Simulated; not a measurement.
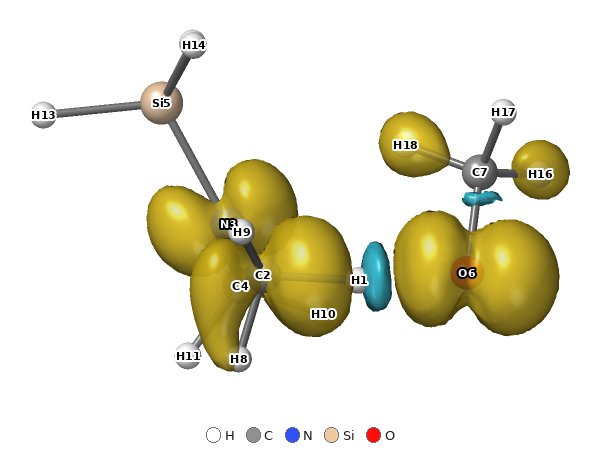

*C2H9NSi···CH3O (doublet). Isosurfaces of the spin density (α minus β) at +0.03 (yellow) and −0.03 e/Å³ (cyan), seen at a tilt.*

A transition-state structure; geometry: PBE0-D4/def2-TZVP.

All numbers below come from an electronic-structure code, UKS PBE0-D4/def2-TZVPP.

```xyz
18

H     0.1271   -1.6055    0.2275
C    -0.4403   -0.9078    1.0165
N    -0.6158    0.3765    0.4614
C    -1.5784    0.4468   -0.6158
Si    0.1237    1.7990    1.1145
O     0.7918   -2.1354   -0.8884
C     1.6476   -1.1415   -1.2980
H    -1.3858   -1.4349    1.1895
H     0.1709   -0.8949    1.9191
H    -1.3426   -0.3047   -1.3767
H    -2.5983    0.2586   -0.2570
H    -1.5577    1.4320   -1.0855
H    -0.7663    2.5327    2.0590
H     1.3452    1.3749    1.8411
H     0.4499    2.7178   -0.0072
H     1.7220   -1.1451   -2.3964
H     2.6577   -1.2256   -0.8696
H     1.2493   -0.1429   -1.0339
```

**Where is the unpaired spin?**

The unpaired spin (1 electron) lies mostly on O6 (about 0.5), C2 (about 0.2) and N3 (about 0.1), in electrons by Hirshfeld's partition.

The PBE0-D4/def2-TZVPP run behind this (18 atoms in its input) took 14 s of wall time on one NVIDIA H100 GPU, with 5 threads of AMD EPYC 7R13. The host and GPU were shared with other jobs. The program was a development build.
